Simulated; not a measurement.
## Geometry relaxation of Mg64Sn4Si28 (part 1 of 2)

Mg64Sn4Si28 (96 atoms in the cell), computed with DFT, PBEsol, PAW, plane waves.

The structure was built on a prototype by a generator; it need not be a known phase.

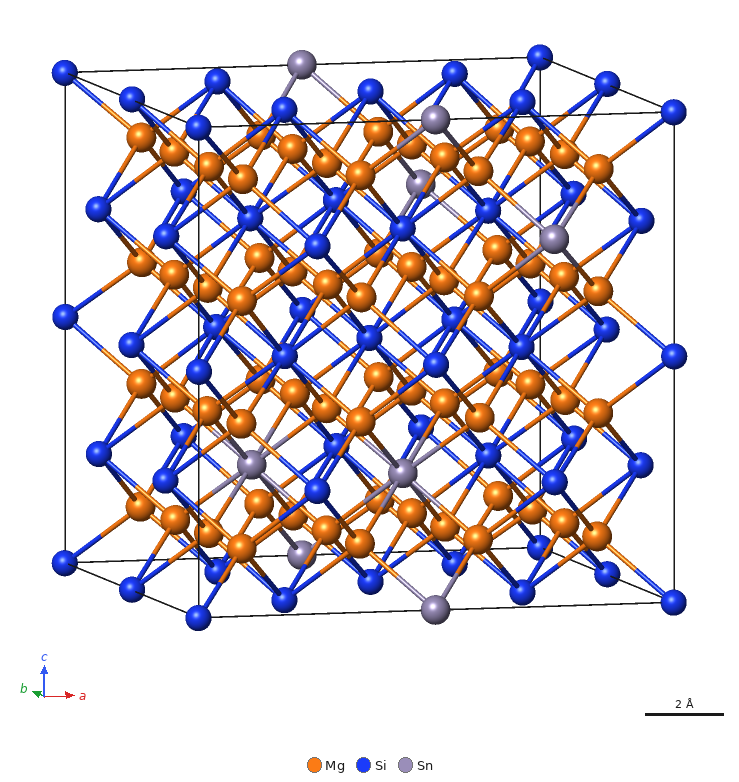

The starting structure (ball-and-stick view of the cell of the calculation, seen slightly off an axis). An atom can appear more than once, as a periodic image.

### Input
```yaml
crystal:
  lattice:
    - [12.750102, 0.000000, 0.000000]
    - [0.000000, 12.750102, 0.000000]
    - [0.000000, 0.000000, 12.750102]
  atoms:
    - { symbol: Mg, position: [0.374025, 0.124638, 0.125097] }
    - { symbol: Mg, position: [0.377302, 0.124498, 0.627390] }
    - { symbol: Mg, position: [0.374116, 0.623445, 0.126745] }
    - { symbol: Mg, position: [0.372291, 0.622438, 0.624768] }
    - { symbol: Mg, position: [0.873689, 0.126477, 0.124143] }
    - { symbol: Mg, position: [0.874988, 0.122020, 0.624522] }
    - { symbol: Mg, position: [0.877429, 0.623626, 0.123088] }
    - { symbol: Mg, position: [0.874087, 0.625768, 0.624834] }
    - { symbol: Mg, position: [0.126571, 0.374278, 0.126764] }
    - { symbol: Mg, position: [0.124442, 0.375243, 0.626736] }
    - { symbol: Mg, position: [0.123368, 0.874681, 0.124569] }
    - { symbol: Mg, position: [0.126085, 0.873595, 0.623286] }
    - { symbol: Mg, position: [0.624300, 0.377108, 0.123640] }
    - { symbol: Mg, position: [0.622053, 0.376271, 0.626316] }
    - { symbol: Mg, position: [0.627070, 0.876328, 0.122661] }
    - { symbol: Mg, position: [0.625208, 0.876099, 0.625686] }
    - { symbol: Mg, position: [0.124945, 0.125481, 0.377500] }
    - { symbol: Mg, position: [0.128202, 0.125848, 0.876191] }
    - { symbol: Mg, position: [0.125265, 0.623481, 0.375140] }
    - { symbol: Mg, position: [0.124496, 0.625235, 0.876372] }
    - { symbol: Mg, position: [0.626484, 0.125294, 0.374130] }
    - { symbol: Mg, position: [0.624580, 0.128974, 0.876555] }
    - { symbol: Mg, position: [0.623968, 0.626858, 0.373014] }
    - { symbol: Mg, position: [0.624560, 0.626652, 0.875192] }
    - { symbol: Mg, position: [0.125051, 0.123650, 0.123320] }
    - { symbol: Mg, position: [0.125505, 0.123846, 0.628146] }
    - { symbol: Mg, position: [0.126072, 0.624511, 0.125497] }
    - { symbol: Mg, position: [0.124457, 0.626737, 0.625489] }
    - { symbol: Mg, position: [0.622888, 0.125842, 0.125609] }
    - { symbol: Mg, position: [0.624910, 0.125901, 0.621928] }
    - { symbol: Mg, position: [0.624222, 0.624716, 0.123848] }
    - { symbol: Mg, position: [0.624006, 0.626484, 0.625684] }
    - { symbol: Mg, position: [0.374590, 0.375481, 0.373223] }
    - { symbol: Mg, position: [0.375032, 0.374604, 0.873617] }
    - { symbol: Mg, position: [0.375377, 0.872660, 0.376109] }
    - { symbol: Mg, position: [0.376960, 0.873728, 0.874242] }
    - { symbol: Mg, position: [0.876063, 0.373683, 0.374493] }
    - { symbol: Mg, position: [0.875443, 0.375146, 0.875896] }
    - { symbol: Mg, position: [0.876142, 0.874899, 0.374805] }
    - { symbol: Mg, position: [0.877261, 0.871313, 0.871713] }
    - { symbol: Mg, position: [0.374792, 0.376681, 0.124211] }
    - { symbol: Mg, position: [0.377274, 0.376104, 0.625424] }
    - { symbol: Mg, position: [0.373144, 0.875170, 0.122856] }
    - { symbol: Mg, position: [0.373555, 0.874171, 0.624100] }
    - { symbol: Mg, position: [0.874841, 0.375162, 0.123329] }
    - { symbol: Mg, position: [0.874037, 0.375490, 0.625551] }
    - { symbol: Mg, position: [0.876013, 0.875627, 0.122813] }
    - { symbol: Mg, position: [0.874057, 0.874425, 0.624675] }
    - { symbol: Mg, position: [0.374784, 0.121736, 0.374240] }
    - { symbol: Mg, position: [0.375771, 0.125885, 0.876219] }
    - { symbol: Mg, position: [0.377687, 0.624108, 0.375463] }
    - { symbol: Mg, position: [0.373256, 0.625559, 0.874249] }
    - { symbol: Mg, position: [0.875683, 0.124907, 0.375592] }
    - { symbol: Mg, position: [0.876668, 0.125170, 0.873496] }
    - { symbol: Mg, position: [0.873307, 0.624522, 0.378346] }
    - { symbol: Mg, position: [0.872702, 0.625584, 0.873815] }
    - { symbol: Mg, position: [0.123700, 0.377484, 0.375331] }
    - { symbol: Mg, position: [0.126475, 0.373364, 0.873936] }
    - { symbol: Mg, position: [0.124797, 0.873338, 0.375284] }
    - { symbol: Mg, position: [0.125261, 0.875350, 0.877379] }
    - { symbol: Mg, position: [0.623442, 0.376009, 0.375698] }
    - { symbol: Mg, position: [0.623618, 0.377138, 0.876920] }
    - { symbol: Mg, position: [0.625336, 0.877968, 0.372783] }
    - { symbol: Mg, position: [0.624053, 0.876547, 0.873330] }
    - { symbol: Si, position: [0.999299, 0.000398, 0.999232] }
    - { symbol: Si, position: [0.000689, 0.001439, 0.501289] }
    - { symbol: Si, position: [0.999649, 0.498332, 0.001419] }
    - { symbol: Si, position: [0.999182, 0.501210, 0.500015] }
    - { symbol: Si, position: [0.499626, 0.001130, 0.499951] }
    - { symbol: Si, position: [0.502197, 0.500628, 0.001345] }
    - { symbol: Si, position: [0.499085, 0.498576, 0.499006] }
    - { symbol: Si, position: [0.250825, 0.251685, 0.999765] }
    - { symbol: Si, position: [0.250625, 0.248077, 0.497854] }
    - { symbol: Si, position: [0.251020, 0.753197, 0.001550] }
    - { symbol: Si, position: [0.247041, 0.748855, 0.501279] }
    - { symbol: Si, position: [0.751331, 0.250308, 0.999808] }
    - { symbol: Si, position: [0.749504, 0.249738, 0.500522] }
    - { symbol: Si, position: [0.748940, 0.748461, 0.001840] }
    - { symbol: Si, position: [0.749441, 0.753037, 0.500308] }
    - { symbol: Si, position: [0.249693, 0.001086, 0.250473] }
    - { symbol: Si, position: [0.249540, 0.000041, 0.749658] }
    - { symbol: Si, position: [0.249149, 0.501078, 0.750649] }
    - { symbol: Si, position: [0.748281, 0.997889, 0.252944] }
    - { symbol: Si, position: [0.748970, 0.497473, 0.251563] }
    - { symbol: Si, position: [0.749747, 0.500953, 0.750416] }
    - { symbol: Si, position: [0.999371, 0.247839, 0.251755] }
    - { symbol: Si, position: [0.001168, 0.248177, 0.750099] }
    - { symbol: Si, position: [0.001107, 0.751681, 0.249722] }
    - { symbol: Si, position: [0.998845, 0.747308, 0.749463] }
    - { symbol: Si, position: [0.499480, 0.250615, 0.750043] }
    - { symbol: Si, position: [0.500529, 0.749592, 0.250501] }
    - { symbol: Si, position: [0.499894, 0.752223, 0.751626] }
    - { symbol: Sn, position: [0.498091, 0.999947, 0.000163] }
    - { symbol: Sn, position: [0.250697, 0.495707, 0.248439] }
    - { symbol: Sn, position: [0.748158, 0.999804, 0.748319] }
    - { symbol: Sn, position: [0.499683, 0.249891, 0.250835] }
  symmetry: { detect: false }
kpoints:
  mp_grid: { grid: [1, 1, 1], shift: [0.25, 0.25, 0.25] }
hamiltonian:
  xc: pbesol
scf:
  occupations: { method: fermi_dirac, width: 0.01 }
relax:
  f_tol: 0.03
  max_steps: 80
  escape_saddle: false
  adjacent_minimum: "off"
  cell: { fix: [shape] }
output:
  forces: true
  eigenvalues: true
  populations: true
```

Machine: 1 × NVIDIA H100 80GB HBM3, 4 threads of AMD EPYC, 45 GiB of memory available, shared host.

Command:
```bash
dft run in.yaml --threads 4 --pin off --max-ram 42750MiB --runs-dir r --events-out ev --progress --plain --backend cuda --devices 0, --max-vram 37GiB
```

### What the program printed
```
Pseudopotentials: kind: paw
Functional definition: PBEsol
  exchange = pbesol_x
  correlation = pbesol_c
Crystal: 96 atoms, lattice volume = 2072.722 Å³
Basis set: ecut = 420 eV, 40483 PW (Γ), exchange–correlation on 180×180×180 points (8 copies of the dense FFT grid, shifted against one another)
Bands: 500, of which v1, the nominal top of the filled ones, is band 404 counted from 1 (403 counted from 0)
Symmetry: 1 space group operations
k-points: 1
Non-local potential: Mg, projectors of the file, l = 0: 3, l = 1: 2, l = 2: 1
Non-local potential: Si, projectors of the file, l = 0: 2, l = 1: 2, l = 2: 2
Non-local potential: Sn, projectors of the file, l = 0: 2, l = 1: 2, l = 2: 2, l = 3: 2
PAW form: soft (Blöchl's): semilocal exchange-correlation on the pseudo side does not see the compensation charge
PAW frozen core: Mg, regenerated for the run's functional, and the local potential with it (the file was generated under x = pbe(κ = 0.804, μ = 0.2195149727645171), c = pbe(β = 0.06672455060314922))
PAW frozen core: Si, regenerated for the run's functional, and the local potential with it (the file was generated under x = pbe(κ = 0.804, μ = 0.2195149727645171), c = pbe(β = 0.06672455060314922))
PAW frozen core: Sn, regenerated for the run's functional, and the local potential with it (the file was generated under x = pbe(κ = 0.804, μ = 0.2195149727645171), c = pbe(β = 0.06672455060314922))
PAW one-centre angular grid: Mg, 110 points (default); XC on 64 Gauss nodes
PAW one-centre angular grid: Si, 110 points (default); XC on 64 Gauss nodes
PAW one-centre angular grid: Sn, 590 points (default); XC on 64 Gauss nodes
Initial density: superposition of atomic densities (neutral atoms: chi_scale 0, normalization atom), corrected by the library's trained network
Initial wavefunctions: pseudopotential atomic-orbital guess
Functional: x = pbesol(κ = 0.804, μ = 0.12345679012345678), c = pbesol(β = 0.046)
SCF iter   1: F=—  HF=-163586.524416 eV  |F-HF|=—  |Δ(HF+E_count)|=         —  Δρ=6.02e-3  dr2=2.06e0  ethr=1.77e-3  ⟨swp⟩=6.0  Hψ=1843  notcnv=0  defer=57
preconditioner: auto → Resta (q_TF=auto, 2.332 Å⁻¹)  ε∞=5.3  [insulator: Δε(μ)=0.415 eV  Ē_g=6.324 eV  σ=0.010 eV  W_gap=1.00  n_scr=460 (ndim 8)  ℏωp=13.0 eV  f_vac=0.014  D(μ)=0.00/eV (n_scr^D=0)  ε∞_Penn≈5.3]
SCF iter   2: F=—  HF=-163586.096953 eV  |F-HF|=—  |Δ(HF+E_count)|=   4.27e-1  Δρ=3.14e-3  dr2=4.88e-1  ethr=2.55e-4  ⟨swp⟩=2.0  Hψ=588  notcnv=0  defer=83
SCF iter   3: F=—  HF=-163585.986863 eV  |F-HF|=—  |Δ(HF+E_count)|=   1.10e-1  Δρ=7.90e-4  dr2=3.69e-2  ethr=6.03e-5  ⟨swp⟩=2.0  Hψ=558  notcnv=0  defer=83
SCF iter   4: F=—  HF=-163585.987708 eV  |F-HF|=—  |Δ(HF+E_count)|=   8.44e-4  Δρ=3.45e-4  dr2=5.82e-3  ethr=4.56e-6  ⟨swp⟩=2.0  Hψ=575  notcnv=0  defer=83
SCF iter   5: F=—  HF=-163585.984018 eV  |F-HF|=—  |Δ(HF+E_count)|=   3.69e-3  Δρ=8.36e-5  dr2=4.59e-4  ethr=7.21e-7  ⟨swp⟩=2.0  Hψ=565  notcnv=0  defer=83
SCF iter   6: F=—  HF=-163585.984206 eV  |F-HF|=—  |Δ(HF+E_count)|=   1.88e-4  Δρ=3.02e-5  dr2=4.44e-5  ethr=5.68e-8  ⟨swp⟩=2.0  Hψ=549  notcnv=0  defer=83
SCF iter   7: F=—  HF=-163585.987768 eV  |F-HF|=—  |Δ(HF+E_count)|=   3.56e-3  Δρ=7.70e-6  dr2=2.12e-6  ethr=5.50e-9  ⟨swp⟩=2.0  Hψ=648  notcnv=0  defer=83
SCF iter   8: F=—  HF=-163585.987768 eV  |F-HF|=—  |Δ(HF+E_count)|=   2.01e-7  Δρ=2.33e-6  dr2=1.57e-7  ethr=2.63e-10  ⟨swp⟩=2.0  Hψ=755  notcnv=0  defer=83
SCF iter   9: F=-163585.987768 eV  HF=-163585.987768 eV  |F-HF|=6.49e-9  |Δ(HF+E_count)|=   6.39e-8  Δρ=5.29e-7  dr2=1.21e-8  ethr=1.24e-11  ⟨swp⟩=17.0  Hψ=3098  notcnv=0
SCF 1 converged in 9 iterations: F = -163585.987768 eV  dr2 = 1.21e-8
  greatest PAW one-centre occupation: 1.000 electrons in one spin orbital (limit 2), on the Mg atom at site 40 (counted from 0), in its partial waves of l = 0
relax step   1: F+E_penalty+E_count = -163585.98776778 eV  Δ(F+E_penalty+E_count) = +0.000e0 eV  max|allowed force component| = 8.910e-1 eV/Å  Δτ_max = 0.0000 Å  P = +0.268 GPa  Ω = 2072.722 Å³  fix = [alpha, beta, gamma, b/a, c/a]  reactions: b/a +0.000, c/a -0.005 GPa; alpha +0.411, beta +0.464, gamma +0.425 GPa/rad  (9 SCF iters, dr2 threshold 1.00e-7 eV, accepted)
Crystal: 96 atoms, lattice volume = 2081.888 Å³
Basis set: ecut = 420 eV, 40651 PW (Γ), exchange–correlation on 180×180×180 points (8 copies of the dense FFT grid, shifted against one another)
Initial density: handed on by an earlier stage of this run
Initial wavefunctions: those handed on with the density
iter 1 solved again at ethr=4.74e-5 eV; its pass at ethr=3.10e-3 eV (dr2=3.83e-1 eV) is discarded
SCF iter   1: F=—  HF=-163586.938875 eV  |F-HF|=—  |Δ(HF+E_count)|=         —  Δρ=3.62e-3  dr2=3.83e-1  ethr=4.74e-5  ⟨swp⟩=6.0  Hψ=2297  notcnv=0
preconditioner: auto → Resta (q_TF=auto, 2.330 Å⁻¹)  ε∞=5.2  [insulator: Δε(μ)=0.382 eV  Ē_g=6.332 eV  σ=0.010 eV  W_gap=1.00  n_scr=460 (ndim 8)  ℏωp=13.0 eV  f_vac=0.006  D(μ)=0.00/eV (n_scr^D=0)  ε∞_Penn≈5.2]
SCF iter   2: F=—  HF=-163586.909538 eV  |F-HF|=—  |Δ(HF+E_count)|=   2.93e-2  Δρ=2.07e-3  dr2=1.01e-1  ethr=4.74e-5  ⟨swp⟩=5.0  Hψ=604  notcnv=0  defer=1
SCF iter   3: F=—  HF=-163586.905543 eV  |F-HF|=—  |Δ(HF+E_count)|=   4.00e-3  Δρ=4.31e-4  dr2=8.22e-3  ethr=1.25e-5  ⟨swp⟩=6.0  Hψ=739  notcnv=0  defer=1
SCF iter   4: F=—  HF=-163586.909235 eV  |F-HF|=—  |Δ(HF+E_count)|=   3.69e-3  Δρ=1.19e-4  dr2=1.32e-3  ethr=1.02e-6  ⟨swp⟩=2.0  Hψ=674  notcnv=0  defer=2
SCF iter   5: F=—  HF=-163586.909151 eV  |F-HF|=—  |Δ(HF+E_count)|=   8.41e-5  Δρ=3.79e-5  dr2=1.09e-4  ethr=1.64e-7  ⟨swp⟩=2.0  Hψ=504  notcnv=0  defer=2
SCF iter   6: F=-163586.909153 eV  HF=-163586.909153 eV  |F-HF|=5.61e-7  |Δ(HF+E_count)|=   2.43e-6  Δρ=1.19e-5  dr2=6.68e-6  ethr=1.19e-9  ⟨swp⟩=11.0  Hψ=2758  notcnv=0
SCF 2 converged in 6 iterations: F = -163586.909153 eV  dr2 = 6.68e-6
  greatest PAW one-centre occupation: 1.000 electrons in one spin orbital (limit 2), on the Mg atom at site 41 (counted from 0), in its partial waves of l = 0
relax step   2: F+E_penalty+E_count = -163586.90915250 eV  Δ(F+E_penalty+E_count) = -9.214e-1 eV  max|allowed force component| = 3.712e-1 eV/Å  Δτ_max = 0.1988 Å  P = -0.123 GPa  Ω = 2081.888 Å³  energy of the carried Pulay correction = -6.504e-4 eV  fix = [alpha, beta, gamma, b/a, c/a]  reactions: b/a -0.005, c/a -0.001 GPa; alpha +0.422, beta +0.431, gamma +0.437 GPa/rad  (6 SCF iters, dr2 thres
Crystal: 96 atoms, lattice volume = 2074.808 Å³
iter 1 solved again at ethr=5.03e-6 eV; its pass at ethr=3.10e-3 eV (dr2=4.07e-2 eV) is discarded
SCF iter   1: F=—  HF=-163587.128787 eV  |F-HF|=—  |Δ(HF+E_count)|=         —  Δρ=1.14e-3  dr2=4.14e-2  ethr=5.03e-6  ⟨swp⟩=6.0  Hψ=2164  notcnv=0  defer=2
preconditioner: auto → Resta (q_TF=auto, 2.331 Å⁻¹)  ε∞=5.2  [insulator: Δε(μ)=0.466 eV  Ē_g=6.350 eV  σ=0.010 eV  W_gap=1.00  n_scr=460 (ndim 8)  ℏωp=13.0 eV  f_vac=0.005  D(μ)=0.00/eV (n_scr^D=0)  ε∞_Penn≈5.2]
SCF iter   2: F=—  HF=-163587.125468 eV  |F-HF|=—  |Δ(HF+E_count)|=   3.32e-3  Δρ=6.66e-4  dr2=1.07e-2  ethr=5.03e-6  ⟨swp⟩=1.0  Hψ=575  notcnv=0  defer=60
SCF iter   3: F=—  HF=-163587.127350 eV  |F-HF|=—  |Δ(HF+E_count)|=   1.88e-3  Δρ=1.44e-4  dr2=1.01e-3  ethr=1.33e-6  ⟨swp⟩=2.0  Hψ=534  notcnv=0  defer=60
SCF iter   4: F=—  HF=-163587.129160 eV  |F-HF|=—  |Δ(HF+E_count)|=   1.81e-3  Δρ=3.85e-5  dr2=1.46e-4  ethr=1.25e-7  ⟨swp⟩=2.0  Hψ=543  notcnv=0  defer=60
SCF iter   5: F=—  HF=-163587.129149 eV  |F-HF|=—  |Δ(HF+E_count)|=   1.16e-5  Δρ=1.44e-5  dr2=1.50e-5  ethr=1.81e-8  ⟨swp⟩=2.0  Hψ=510  notcnv=0  defer=60
SCF iter   6: F=-163587.129149 eV  HF=-163587.129149 eV  |F-HF|=8.10e-8  |Δ(HF+E_count)|=   4.49e-7  Δρ=4.47e-6  dr2=7.46e-7  ethr=1.07e-9  ⟨swp⟩=12.0  Hψ=2469  notcnv=0
SCF 3 converged in 6 iterations: F = -163587.129149 eV  dr2 = 7.46e-7
  greatest PAW one-centre occupation: 1.000 electrons in one spin orbital (limit 2), on the Mg atom at site 0 (counted from 0), in its partial waves of l = 0
relax step   3: F+E_penalty+E_count = -163587.12914909 eV  Δ(F+E_penalty+E_count) = -2.200e-1 eV  max|allowed force component| = 2.643e-2 eV/Å  Δτ_max = 0.0598 Å  P = +0.049 GPa  Ω = 2074.808 Å³  energy of the carried Pulay correction = -1.483e-4 eV  fix = [alpha, beta, gamma, b/a, c/a]  reactions: b/a -0.003, c/a -0.003 GPa; alpha +0.427, beta +0.433, gamma +0.434 GPa/rad  (6 SCF iters, dr2 thres
Initial wavefunctions: pseudopotential atomic-orbital guess (no wavefunctions were taken with the density)
iter 1 solved again at ethr=4.56e-8 eV; its pass at ethr=3.10e-3 eV (dr2=3.68e-4 eV) is discarded
SCF iter   1: F=—  HF=-163587.129338 eV  |F-HF|=—  |Δ(HF+E_count)|=         —  Δρ=5.41e-6  dr2=7.53e-7  ethr=4.56e-8  ⟨swp⟩=14.0  Hψ=4132  notcnv=0  defer=3
preconditioner: auto → Resta (q_TF=auto, 2.331 Å⁻¹)  ε∞=5.2  [insulator: Δε(μ)=0.473 eV  Ē_g=6.349 eV  σ=0.010 eV  W_gap=1.00  n_scr=460 (ndim 8)  ℏωp=13.0 eV  f_vac=0.005  D(μ)=0.00/eV (n_scr^D=0)  ε∞_Penn≈5.2]
SCF iter   2: F=—  HF=-163587.129296 eV  |F-HF|=—  |Δ(HF+E_count)|=   4.16e-5  Δρ=3.07e-6  dr2=2.76e-7  ethr=9.32e-11  ⟨swp⟩=3.0  Hψ=1103  notcnv=0  defer=3
SCF iter   3: F=—  HF=-163587.129296 eV  |F-HF|=—  |Δ(HF+E_count)|=   1.82e-7  Δρ=1.09e-6  dr2=5.79e-8  ethr=3.41e-11  ⟨swp⟩=2.0  Hψ=513  notcnv=0  defer=3
SCF iter   4: F=—  HF=-163587.129296 eV  |F-HF|=—  |Δ(HF+E_count)|=   1.99e-8  Δρ=3.41e-7  dr2=5.54e-9  ethr=7.17e-12  ⟨swp⟩=2.0  Hψ=513  notcnv=0  defer=3
SCF iter   5: F=-163587.129296 eV  HF=-163587.129296 eV  |F-HF|=2.33e-10  |Δ(HF+E_count)|=   2.56e-9  Δρ=1.28e-7  dr2=6.83e-10  ethr=1.00e-12  ⟨swp⟩=17.0  Hψ=2973  notcnv=0
SCF 4 converged in 5 iterations: F = -163587.129296 eV  dr2 = 6.83e-10
relax step   4: F+E_penalty+E_count = -163587.12929610 eV  Δ(F+E_penalty+E_count) = -1.470e-4 eV  max|allowed force component| = 2.644e-2 eV/Å  Δτ_max = 0.0000 Å  P = +0.049 GPa  Ω = 2074.808 Å³  fix = [alpha, beta, gamma, b/a, c/a]  reactions: b/a -0.003, c/a -0.003 GPa; alpha +0.427, beta +0.433, gamma +0.434 GPa/rad  stress off target by 4.92e-2 GPa on what of the cell is left free  SCF on the
```

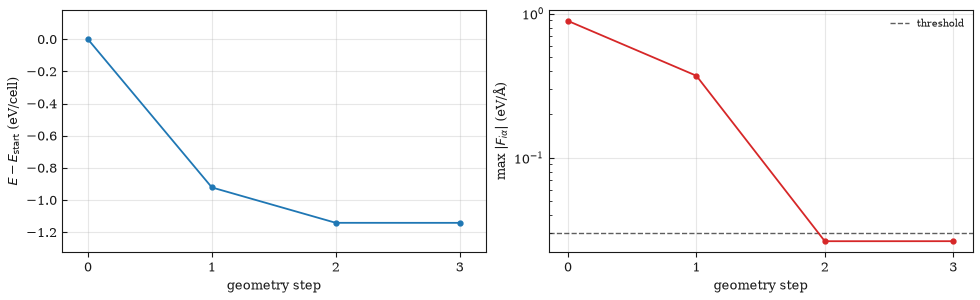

Progress of the relaxation, step by step (the first geometry is step 0 here and step 1 in the log).

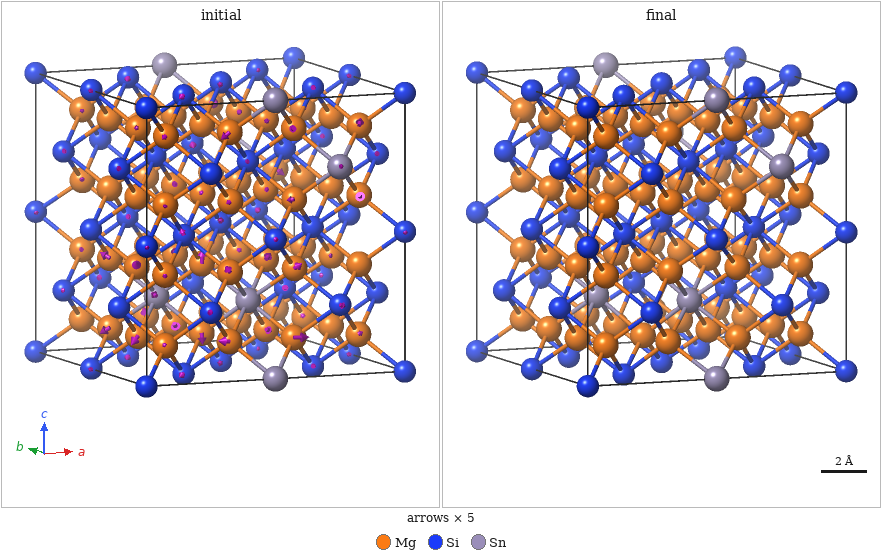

Before (left) and after (right) the relaxation, at one scale (ball-and-stick view of the cell of the calculation, seen slightly off an axis). The pink arrows give the displacements, magnified 5 times. The largest moves relative to the cell, 0.15 Å, are those of Mg29 and Mg33. By element the largest moves are Mg 0.15 Å, Sn 0.07 Å, Si 0.07 Å. The volume changes by +0.1 %, with a = b = c 12.750 → 12.754 Å (0.0 %). Distances before and after: Mg9–Sn94 2.703 → 2.855 Å, Mg41–Sn94 2.705 → 2.849 Å, Mg16–Sn95 2.718 → 2.855 Å, Mg33–Sn94 2.716 → 2.849 Å. Among the angles that change: Sn93–Mg1–Sn96 109.6° → 105.4°, Si68–Mg57–Sn94 111.6° → 107.5°, Si71–Mg33–Si73 109.3° → 113.1°. The space group (tolerance 0.01 Å) goes from P1 (No. 1) to C2 (No. 5). The energy falls by 1.142 eV per cell of the calculation in 3 geometry steps. The largest force component goes from 0.89 to 0.026 eV/Å. The pressure goes from 0.27 to 0.05 GPa. (Atoms are counted from 1 in the order of the input.)

```
SCF converged after 5 iterations
Free energy (F): -163587.129296 eV
Harris-Foulkes:  -163587.129296 eV  (|F-HF|=2.33e-10)
Internal energy: -163587.129296 eV  (E = F + TS)
E sigma→0 (E₀):  -163587.129296 eV
Fermi energy:    6.227371 eV
--- Per-component energies (eV) ---
  E_band       = -22864.662345
  E_kinetic    = 6705.670769
  E_local      = -113558.910116  (includes V_loc(G=0)·N_el)
  E_nonlocal   = 6762.795436
  E_hartree    = 42251.176150
  E_xc         = -4873.550731
  E_vxc        = -4068.324345  (∫ρ·V_xc dr)
  E_paw        = -48233.300340  (= ΣΔE_a)
  E_vpaw       = -3208.246185  (= ΣTr[D̂ρ^β])
  E_aug_tail   = 0.000200  (compensation charges beyond the density's cutoff)
  E_ewald      = -52646.800906
  E_core_change = 5.790243  (= ΣΔE_core)
  E_smearing   = -0.000000  (= −TS)
  E_closure    = -0.000000  (closes the sum)
  Σ components = -163587.129296   (vs F -163587.129296, Δ=0.00e0)
```

Timing: the run behind this (96 atoms in its input) took 8.9 s of wall time on one NVIDIA H100 GPU, with 4 threads of AMD EPYC 7R13. The machine was shared, and the program was a development build.
